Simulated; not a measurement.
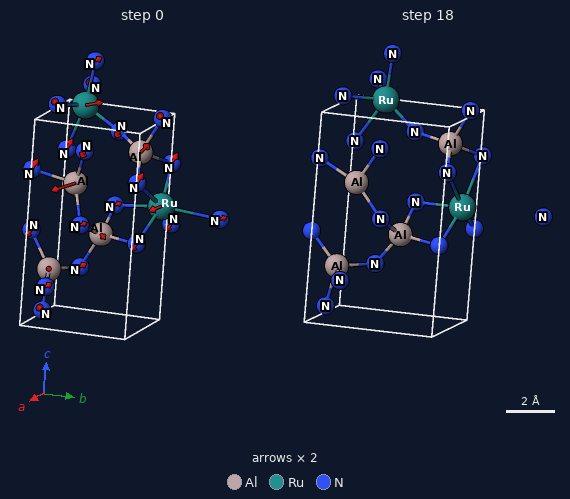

The structure of solid Al$_{2}$RuN$_{3}$ (a generated structure, set up in P1) (coarse preliminary run) before (left) and after (right) a relaxation, at one scale. The red arrows give the displacements (the part carried along by the change of the cell is left out), 2 times their true length.

Style: ball-and-stick. Shown: the cell of the calculation, slightly off an axis.

Computed with DFT PBE, scalar-relativistic, plane waves, PAW.

Input file:
```yaml
crystal:
  lattice:
    - [3.7067814361, 0.0, 0.0]
    - [-0.9667219092, 4.4496179926, 0.0]
    - [-1.6327805153, -0.7706089899, 8.5841304667]
  atoms:
    - { symbol: Al, position: [0.3375241373, 0.4952729458, 0.4127361106] }
    - { symbol: Al, position: [0.3446850501, 0.8151855005, 0.8334388348] }
    - { symbol: Al, position: [0.6280855916, 0.121069113, 0.2458908795] }
    - { symbol: Al, position: [0.7155746937, 0.3376107608, 0.6859671478] }
    - { symbol: Ru, position: [0.0759187434, 0.9627031495, 0.5543963016] }
    - { symbol: Ru, position: [0.0138558273, 0.1585968948, 0.9842611996] }
    - { symbol: "N", position: [0.0121614175, 0.4947949947, 0.8812181241] }
    - { symbol: "N", position: [0.9169920399, 0.4748547343, 0.5113152537] }
    - { symbol: "N", position: [0.1545174868, 0.2646062626, 0.2203595217] }
    - { symbol: "N", position: [0.7356786361, 0.9244219276, 0.7277786564] }
    - { symbol: "N", position: [0.5160897598, 0.0499366384, 0.0296053598] }
    - { symbol: "N", position: [0.5489166165, 0.9009470781, 0.4130326106] }
basis:
  ecutwfc: 420
kpoints:
  mp_grid: { grid: [6, 4, 2] }
hamiltonian:
  xc: pbe
scf:
  occupations: { method: gaussian, width: 0.1 }
  lower_state_search: "off"
output:
  forces: true
  stress: true
  eigenvalues: true
relax:
  adjacent_minimum: "off"
  f_tol: 0.04
  max_steps: 70
  cell: { stress_tol: 0.4 }
```

Run as
```bash
dft run input.yaml --threads 1 --pin off --max-ram 2560MiB --backend cpu --events-out ev --progress --plain --runs-dir out
```

### Summarise the run.

After 14 accepted moves (18 points after the start) the energy has fallen by 229 meV per atom. The largest force component goes from 0.95 to 0.026 eV/Å. Pressure: 1.56 GPa at the start and 0.14 GPa at the end. The line search rejected the trial steps at points 7, 10 of the run, counted from 0. At 2 points the geometry stayed and the basis and grid were re-selected for the new cell (energy shift of 21.0 meV per atom at most each time). The largest move relative to the cell is that of Al4, 0.65 Å roughly along [3 −1 0]. Largest moves by element: Al 0.65 Å, Ru 0.43 Å, N 0.31 Å. Cell: a 3.707 → 3.144 Å (−15.2 %), b 4.553 → 5.524 Å (+21.3 %), c 8.772 → 8.982 Å (+2.4 %), α 92.7° → 90.7°, β 100.7° → 99.9°, γ 102.3° → 106.8°. Volume +3.7 %. Among the contacts that change: Ru5–N8 2.552 → 3.458 Å, Al2–N10 2.438 → 1.902 Å, Ru5–N10 2.140 → 2.472 Å, Al2–Ru6 2.632 → 2.943 Å. Near contacts open, among them: Ru5–N8 (2.55 → 3.46 Å). Bond angles that change, for instance: N8–Al4–N10 115.1° → 156.3°, Ru6–N11–Ru6 141.4° → 102.3°, N11–Ru6–N11 141.4° → 102.3°. The space group stays P1 (No. 1).

Cost: the PBE cell relaxation behind this (12 atoms in its input) took 3.3 min (wall time) on one thread of Intel Xeon Gold 6455B (Sapphire Rapids), with a peak memory of 0.49 GiB. The host was shared, so the time is rough. The program was a development build.
